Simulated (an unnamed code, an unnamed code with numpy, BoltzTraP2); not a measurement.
**KLaSe2 (invented, started as CuAu-ordered zincblende): polar coupling, polarons and model mobilities**

Aim: how strongly do carriers in KLaSe2 (invented, started as CuAu-ordered zincblende) couple to the lattice, and what mobility can be expected? The cell was relaxed beforehand at this level; its volume lies 17.2 % under that of the starting entry.

Method: DFT PBEsol, scalar-relativistic, plane waves, PAW, in the unnamed code.

**1. The structure**

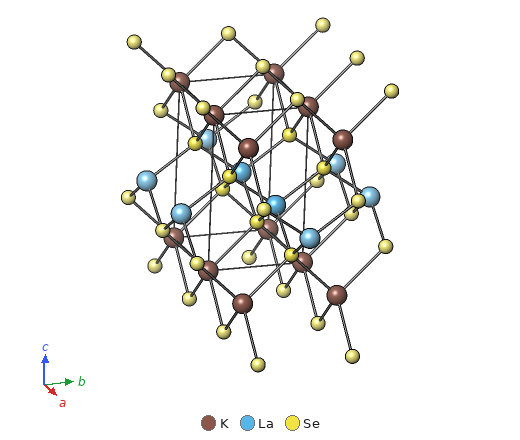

Start, viewed slightly off an axis; potassium brown, lanthanum blue, selenium yellow. 2×1×1 cells are drawn. Some periodic images of atoms are drawn too.

**2. Tight relaxation**

The runs that follow take small differences, which need a base closer to rest than an ordinary relaxation gives.

input.yaml

```yaml
crystal:
  lattice:
    - [4.6666210657, 0.0, 0.0]
    - [0.0, 4.6666210657, 0.0]
    - [0.0, 0.0, 7.6763243236]
  atoms:
    - { symbol: K, position: [0.0, 0.0, 0.0] }
    - { symbol: La, position: [0.5, 0.5, 0.5] }
    - { symbol: Se, position: [0.0, 0.5, 0.2866820931] }
    - { symbol: Se, position: [0.5, 0.0, 0.7133179069] }
kpoints:
  mp_grid: { grid: [6, 6, 4] }
hamiltonian:
  xc: pbesol
scf:
  occupations: { method: fixed }
output:
  forces: true
  stress: true
  eigenvalues: true
  write_density: true
  write_potential: true
  elf: true
  volumetric_format: npy
relax:
  adjacent_minimum: "off"
  f_tol: 0.001
  max_steps: 60
  cell: { stress_tol: 0.01 }
```

On the command line:

```sh
$ dft run input.yaml --threads 2 --pin off --max-ram 5120MiB --backend cpu --events-out ev --progress --plain --runs-dir out
```

Numbers of over 12 decimals in the logs are rounded to 6 here.

Output:

```text
Engine: dft, x86_64-unknown-linux-gnu
Pseudopotentials: kind: paw
Pseudopotential: K, paw, valence charge 9, recommended cutoff 420 eV (normal), K.paw
Pseudopotential: La, paw, valence charge 11, recommended cutoff 420 eV (normal), La.paw
Pseudopotential: Se, paw, valence charge 16, recommended cutoff 420 eV (normal), Se.paw
Functional definition: PBEsol
  exchange = pbesol_x
[...]
F+E_penalty+E_count = -18531.58672018 eV   max|allowed force component| = 1.344e-4 eV/Å   (the final SCF, on the basis selected at the relaxed cell)
  cell:  # Å, volume = 167.1700 Å³
    - [4.6666210657, 0.0, 0.0]
    - [0.0, 4.6666210657, 0.0]
    - [0.0, 0.0, 7.6763243236]
  atoms:
    - { symbol: K, position: [0.0, 0.0, 0.0] }
    - { symbol: La, position: [0.500000, 0.500000, 0.5] }
    - { symbol: Se, position: [0.0, 0.500000, 0.2866820931] }
    - { symbol: Se, position: [0.500000, 0.0, 0.7133179069] }
[key lines of the parts left out:]
SCF converged after 7 iterations
Free energy (F): -18531.586720 eV
Fermi energy:    3.360869 eV
P = ⅓ Tr σ = -0.0035 GPa (-0.035 kbar)
```

It took 5.1 s on 2 threads of AMD EPYC 9R45, shared host; peak memory 0.56 GiB; 10 s of CPU time.

Little changed from the start: no atom moved by 0.005 Å and no cell edge by 0.1 %.

This step gave:

```
free energy                         : -18531.5867 eV
pressure                            : -0.003469 GPa
energy per atom                     : -4632.8967 eV
volume per atom                     : 41.79 Å³
VBM k                               : 0, 0, 0
CBM k                               : 0, 0, 0
gap on the ground-state mesh        : 2.332 eV
direct gap on the ground-state mesh : 2.332 eV
```

**3. Effective masses**

Central differences along 13 directions give the curvature at each extremum. Two step lengths are used, which the caption names.

input.yaml, the sections that differ from step 2:

```yaml
scf:
  occupations: { method: gaussian, width: 0.01 }
  n_extra_bands: 10
output:
  eigenvalues: true
  eigenstates:
    kpoints:
      - [0.0, 0.0, 0.0]
      - [0.005941726, 0.0, 0.0]
      - [0.0, 0.005941726, 0.0]
      - [0.0, 0.0, 0.0097738]
      - [0.004201435, 0.004201435, 0.0]
      - [0.004201435, -0.004201435, 0.0]
      - [0.004201435, 0.0, 0.00691112]
      - [0.004201435, 0.0, -0.00691112]
      [... 204 more points cut here ...]
checkpoint:
  read: start.run
  write: ck
  compress: false
  write_wavefunctions: false
  write_every: 100000
# crystal, kpoints, hamiltonian: as in step 2
# relax: removed
```

Output:

```text
Warning: checkpoint.read: basis.xc_grid differs: saved 2, current 1 (points along each axis for each point of the dense box; where the key is left out runs that use forces, runs that use the stress, dielectric runs by a finite field, finite-displacement phonons, runs of phonons.displacement_patterns under a GGA or a meta-GGA, phonons by method: dfpt, dielectric runs by the response, runs on support functions, runs on [...]
[...]
--- Band table (eV; the first three rows and the last of 30) ---
  k-point 0: bands = [... 22 lower, 2.2368, 2.2368, 3.3609, 3.3609, 5.6931, 6.4100, 6.5770, 6.6178, ... 6 higher]
  k-point 1: bands = [... 22 lower, 2.2452, 2.2452, 3.3449, 3.3449, 5.8896, 6.4089, 6.5764, 6.6188, ... 6 higher]
  k-point 2: bands = [... 22 lower, 2.2539, 2.2539, 3.3287, 3.3287, 6.1065, 6.4186, 6.5759, 6.6197, ... 6 higher]
  k-point 29: bands = [... 22 lower, 2.6764, 2.7172, 2.9815, 2.9815, 6.2314, 6.2314, 6.4945, 6.5500, ... 6 higher]
[key lines of the parts left out:]
SCF converged after 2 iterations
Free energy (F): -18531.586763 eV
Fermi energy:    4.526996 eV
```

It took 12 s on 2 threads; peak memory 0.89 GiB; 24 s of CPU time.

Numbers from this step:

```yaml
free_energy: -18531.5868 eV
gap: 2.332 eV
least_direct_gap_at_the_extrema: 2.332 eV
```

Principal masses from central differences at 0.008 and 0.03 1/Å; none where several bands meet, where no mass tensor could be fitted or where the gap at the point is too small for a parabola. Band extrema:

```csv
band,point,k1,k2,k3,valleys in the zone,degeneracy,E - E_VBM (eV),direct gap there (eV),m1 (m_e),m2 (m_e),m3 (m_e),DOS mass of one valley (m_e),conductivity mass (m_e),non-parabolicity (1/eV)
conduction,Γ,0,0,0,1,1,2.332,2.332,0.496,0.496,0.684,0.552,0.546,-
conduction,Γ-M 0.82,0.4099,0.4099,0,4,1,2.844,3.199,1.22,2.54,5.63,2.59,2.15,-
valence,Γ,0,0,0,1,2,0,2.332,-,-,-,-,-,-
valence,A,-0.5,-0.5,-0.5,1,2,-0.3794,3.25,-,-,-,-,-,-
```

The refined gap is 2.332 eV, within a few meV of the value on the ground-state mesh. Spin–orbit coupling is left out, and with these heavy atoms it can move the edges and change the masses.

**4. Deformation potentials**

Levels of different cells share no zero. Differences between bands need none; single edges are taken against the potential at the nuclei and a deep semicore band.

This step: DFT PBEsol, scalar-relativistic, plane waves, PAW (unnamed code with numpy post-processing).

Numbers from this step:

```
modulus for uniform scaling (Voigt)     : 21.5 GPa
conduction volume potential             : -0.748 eV, from the deepest semicore band
valence volume potential                : -0.025 eV, from the deepest semicore band
longitudinal constants                  : 29.9, 29.9, 32.1 GPa, along x, y and z of the run's Cartesian frame, ions relaxed
effective acoustic potentials           : 0.97, 1.71 eV, electrons and holes, as the scattering model takes them: the volume part, with a shear part where a uniaxial potential or b and d were obtained; below cubic symmetry the r.m.s. over the strain directions that were run, each counted once
bulk modulus                            : 20.9 GPa
volume deformation potential of the gap : -0.723 eV, dE_gap/dlnV
pressure coefficient of the gap         : 11.4 meV/GPa
```

Central differences at +-0.005; hydro per unit volume strain; mean over a degenerate set; potential at the nuclei: smooth potential under a Gaussian of 0.2 Å, mean over atoms; neither reference gives absolute potentials. Deformation, by row:

| strain | band | point | kx (Å⁻¹) | ky (Å⁻¹) | kz (Å⁻¹) | dE/d(strain), from the electrostatic potential at the nuclei (eV) | the same from the deepest semicore band (eV) | lowest branch less the mean (eV) | highest branch less the mean (eV) |
| --- | --- | --- | --- | --- | --- | --- | --- | --- | --- |
| hydro | conduction | Γ | 0 | 0 | 0 | 0.711 | -0.748 | - | - |
| hydro | conduction | Γ-M 0.82 | -0.552 | -0.552 | 0 | 1.073 | -0.386 | - | - |
| hydro | valence | Γ | 0 | 0 | 0 | 1.435 | -0.025 | 0 | 0 |
| xx | conduction | Γ | 0 | 0 | 0 | 0.808 | -0.474 | - | - |
| xx | conduction | Γ-M 0.82 | -0.552 | -0.552 | 0 | 0.492 | -0.79 | - | - |
| xx | valence | Γ | 0 | 0 | 0 | 0.716 | -0.566 | -2.094 | 2.094 |
| zz | conduction | Γ | 0 | 0 | 0 | 0.537 | -1.282 | - | - |
| zz | conduction | Γ-M 0.82 | -0.552 | -0.552 | 0 | 2.247 | 0.428 | - | - |
| zz | valence | Γ | 0 | 0 | 0 | 2.877 | 1.059 | 0 | 0 |

One per cent more volume, by uniform scaling, moves the gap of 2.33 eV by -7 meV.

**5. Linear response at Γ**

The response to fields and displacements at Γ gives ε∞, the Born charges and the optical modes.

This step: DFT PBEsol, scalar-relativistic, plane waves, PAW (unnamed code).

input.yaml, the sections that differ from step 3:

```yaml
scf:
  occupations: { method: fixed }
output:
  eigenvalues: true
phonons:
  method: dfpt
  dielectric: true
  rigid_motions: translations
# crystal, kpoints, hamiltonian: as in step 3
# checkpoint: removed
```

Output:

```text
[...]
Crystal: 4 atoms, lattice volume = 167.170 Å³
Basis set: ecut = 420 eV, 3233 PW (Γ), exchange–correlation on 64×64×108 points (8 copies of the dense FFT grid, shifted against one another)
Bands: 32, of which v1, the nominal top of the filled ones, is band 26 counted from 1 (25 counted from 0)
Symmetry: 8 space group operations
k-points: 76 of 144 (irreducible under 1 space group operation, time reversal used)
[...]
optical modes at Γ + LO–TO along q̂ = [1.0000, 0.0000, 0.0000]:
      ω (cm⁻¹)  modes    IR ((D/Å)²/amu)
[...]
optical modes at Γ + LO–TO along q̂ = [0.0000, 1.0000, 0.0000]:
      ω (cm⁻¹)  modes    IR ((D/Å)²/amu)
[...]
optical modes at Γ + LO–TO along q̂ = [0.0000, 0.0000, 1.0000]:
      ω (cm⁻¹)  modes    IR ((D/Å)²/amu)
[...]
147.10      1             0.0000
        149.13      1             0.6031
        170.57      2            10.8040
        206.28      1             2.8884
[key lines of the parts left out:]
SCF converged after 10 iterations
Free energy (F): -18531.586720 eV
Fermi energy:    3.360870 eV
```

The job ended after 76 s (2 threads; peak memory 2 GiB).

This step gave:

```yaml
free_energy: -18531.5867 eV
point_group: -42m
```

ε∞:

```
4.22 0.00 0.00
0.00 4.22 0.00
0.00 0.00 3.39
```

ε₀ (ions relaxed, fixed cell):

```
7.43 0.00 0.00
0.00 7.43 0.00
0.00 0.00 5.28
```

Born charge (rows field, columns displacement) (e), principal values of the symmetric part by kind of site:

```
atom  atoms with these values    low  middle   high   mean
  K1                        1   0.93    0.93   1.57   1.14
 La2                        1   1.69    3.53   3.53   2.92
 Se3                        2  -3.30   -1.63  -1.16  -2.03
```

In full for K1:

```
0.93 0.00 0.00
0.00 0.93 0.00
0.00 0.00 1.57
```

Transverse modes. Lines of the infrared spectrum (strongest = 100):

| position (cm⁻¹) | label | IR intensity ((D/A)^2/amu), degenerate modes summed, relative |
| --- | --- | --- |
| 32 | E | 0.0 |
| 108 | E | 14 |
| 135 | B2 | 16 |
| 147 | A1 | 0.0 |
| 171 | E | 100 |
| 183 | B2 | 16 |

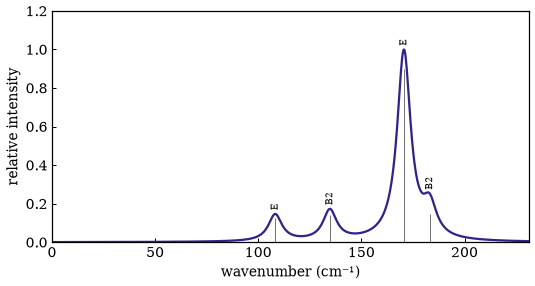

The infrared spectrum, broadened with Lorentzians of width 8 cm⁻¹; bars mark the lines.

No LO-TO term; unit eigenvectors of the mass-weighted matrix. Modes at Γ, with each element's share of the kinetic energy:

```
mode  frequency (cm⁻¹)  symmetry  K %  La %  Se %
   1               0.0         -   12    41    47
   2               0.0         -   12    41    47
   3               0.0         -   12    41    47
   4              32.0         E   21    20    59
   5              32.0         E   21    20    59
   6             108.2         E   68     0    32
   7             108.2         E   68     0    32
   8             134.7        B2   88     5     7
   9             147.1        A1    0     0   100
  10             170.6         E    0    39    61
  11             170.6         E    0    39    61
  12             183.1        B2    0    54    46
```

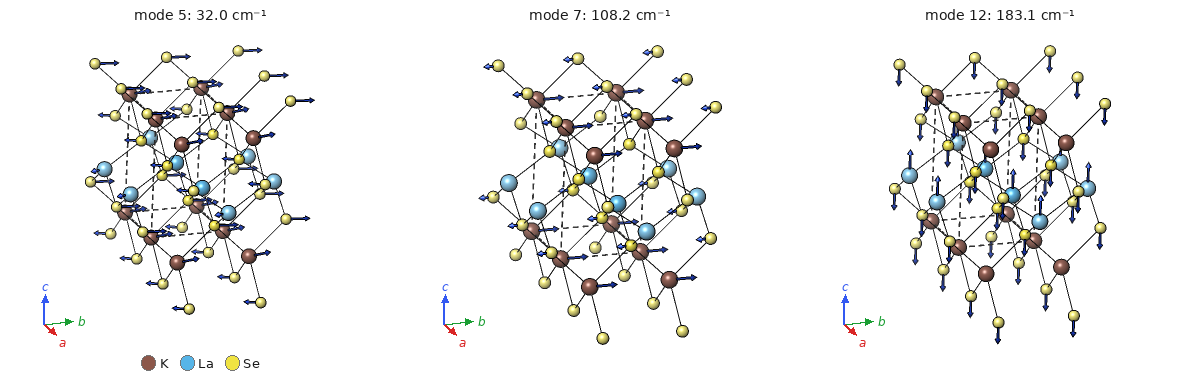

Displacement patterns of modes 5, 7 and 12 at Γ; arrows are exaggerated. 2×1×1 cells are drawn. Some periodic images of atoms are drawn too.

The ions raise the dielectric constant from 3.95 to 6.71, as means over the axes. At Γ itself the modes leave out the LO-TO term; with it the longitudinal polar modes lie above their transverse partners.

**6. Models fed with these numbers**

The masses and dielectric data now enter closed formulas: Feynman's polaron for polar coupling, and, with the potentials and the stiffness, relaxation times for acoustic, polar and impurity scattering.

This step: DFT PBEsol, scalar-relativistic, plane waves, PAW (unnamed code with numpy post-processing).

Parabolic valleys; elastic rates added, polar scattering with in-scattering (Rode's ladder). Electrons at 300 K, model:

```
n = N_ionised (cm^-3)  mobility (cm²/Vs)  |S| (uV/K)  conductivity (S/cm)  power factor (uW/cm K²)
              1.00e15               41.4        1003              0.00663                  0.00667
              1.00e16               40.9         806               0.0656                   0.0426
              1.00e17               38.8         613                0.622                    0.234
              1.00e18               33.5         428                 5.37                    0.983
              1.00e19               28.9         243                 46.3                     2.74
              1.00e20               27.4          89                  439                     3.51
```

Isotropic Froehlich model, one effective LO mode; binding, v, w, mass and radius near 0 K, while the mobility takes v and w at 300 K. Polarons, by row:

```csv
carrier,Froehlich alpha,alpha hw (meV),Feynman binding energy (meV),v,w,model mass v²/w² (band masses),radius (Å),Hellwarth mobility at 300 K (cm²/Vs)
electron,1.81,45.3,46.7,3.17,2.7,1.38,30.8,27.7
hole,4.23,106,114,3.71,2.26,2.7,8.03,1.61
```

300 K, model. Mobility, electron, mobility against carriers:

```
carriers (cm^-3)  mobility, electron, mobility (cm²/Vs)
          1.0e15                                   41.4
          1.0e16                                   40.9
          1.0e17                                   38.8
          1.0e18                                   33.5
          1.0e19                                   28.9
          1.0e20                                   27.4
```

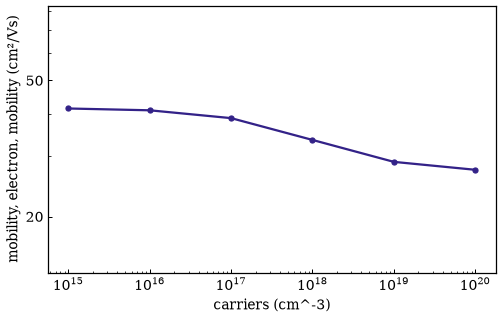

Mobility, electron, mobility, plotted against carriers.

Models at n = N_ionised = 1e16 cm^-3; no intervalley or optical deformation scattering. Table of electron mobility by temperature; values in cm²/Vs:

```csv
temperature (K),Hellwarth polaron,acoustic,polar optical,impurity,total
100,115,46100,418,3830,320
150,55.8,25100,131,6080,120
200,39.3,16300,72.8,8550,69.6
300,27.7,8870,41.7,14000,40.9
400,22.9,5760,32.1,20000,31.7
500,20.2,4120,27.5,26500,27.2
700,17,2490,22.6,40600,22.3
```

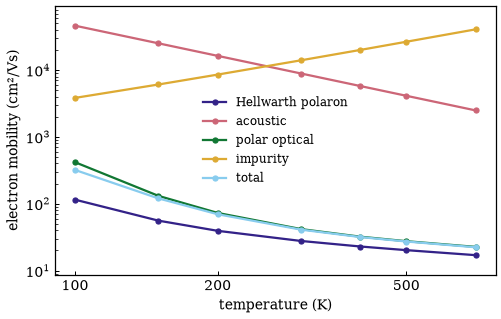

Electron mobility, plotted against temperature.

Models at n = N_ionised = 1e16 cm^-3; no intervalley or optical deformation scattering. The hole mobility, Hellwarth polaron by temperature:

| temperature (K) | hole mobility, Hellwarth polaron (cm²/Vs) |
| --- | --- |
| 100 | 5.84 |
| 150 | 2.86 |
| 200 | 2.09 |
| 300 | 1.61 |
| 400 | 1.42 |
| 500 | 1.32 |
| 700 | 1.19 |

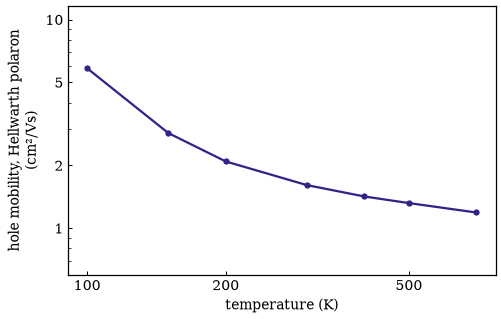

Hole mobility, Hellwarth polaron, plotted against temperature.

Formulas: α = (e²/4πε₀ħ)(1/ε∞ − 1/ε₀)√(m/2ħω) with the density-of-states mass of one valley; Feynman's variational v and w at temperature (Ōsaka), with Hellwarth's mobility on the conductivity mass; acoustic rate ∝ D² kT g(E)/C; Brooks–Herring impurities; elastic rates added at each energy, and the polar term solved with its in-scattering on Rode's ladder of energies E ± ħω; hydrogenic level 13.6 eV · m/ε₀² on the conductivity mass. The relaxation-time rows were computed again from the same inputs, since a first pass had left out the in-scattering and read low.

The models took:

| Property | Result |
| --- | --- |
| masses from | DFT PBEsol, scalar-relativistic, plane waves, PAW  |
| coupling from | DFT PBEsol, scalar-relativistic, plane waves, PAW  |
| ε∞ | 3.948  |
| ε static | 6.714  |
| LO energy | 25.09 meV, effective (Hellwarth-Biaggio B) |
| longitudinal modulus | 30.6 GPa |
| potential reference | deepest semicore band  |
| electron DOS mass | 0.552 m_e, one valley and band |
| electron conductivity mass | 0.546 m_e |
| electron valleys or bands | 1  |
| electron deformation potential | 0.97 eV (0.5 at least) |
| hole DOS mass | 3.02 m_e, one valley and band |
| hole conductivity mass | 2.35 m_e |
| hole valleys or bands | 2  |

**7. Results**

```
electron polaron                           : α = 1.81, binding 46.7 meV, Hellwarth mobility (polar modes) 27.7 cm²/Vs at 300 K
hole polaron                               : α = 4.23, binding 114 meV, Hellwarth mobility (polar modes) 1.61 cm²/Vs at 300 K
electron mobility, model, 300 K, 1e17 cm⁻³ : 38.8 cm²/Vs
```

In words: The relaxation-time mobilities include in-scattering, computed again from the inputs after a first pass without it. Both carriers couple with intermediate strength, and form large polarons of raised mass. No relaxation-time mobility is given for the hole: its polar coupling is too strong for a scattering picture. The continuum model cannot tell whether a carrier traps itself on a few atoms, as holes do in many halides and oxides. Two models stand side by side: the polaron model dresses the carrier and counts polar modes alone, while the relaxation-time model keeps the bare mass and adds acoustic and impurity scattering, so their mobilities need not agree. Hellwarth's formula also reads low where kT is well under the phonon energy, by about 3kT/2ħω. For electrons at 300 K and 1e16 cm⁻³ the polar optical scattering limits the model's mobility. The pressure coefficient in the table follows from the strain along each axis, since pressure strains this cell unevenly. These are closed-form models on parabolic, isotropic bands, good for trends. They leave out intervalley, optical deformation and piezoelectric scattering, so where polar coupling is weak the mobilities can be several times too high, for holes up to ten times. Semilocal functionals usually give gaps that are too small, and light masses that are too light along with them. Spin–orbit coupling is left out, which can shift and split bands of the heavier elements. The structure was built on a prototype and is not known to exist; its stability against other structures was not tested. Below cubic symmetry pressure strains the axes unequally, so the pressure coefficient is built from the potentials along the axes and differs from −a/B.

[Launcher and loader lines and one remark on files are left out of these logs.]

[Logs are printed without paths, hosts, clocks, repeated set-up lines and the standing remarks that a program may print on its own settings, such as how far it seeks lower states.]

[Hosts, paths, dates, database ids (printed as entryN), source tags and the programs' standing remarks are cut or masked in the printed files.]
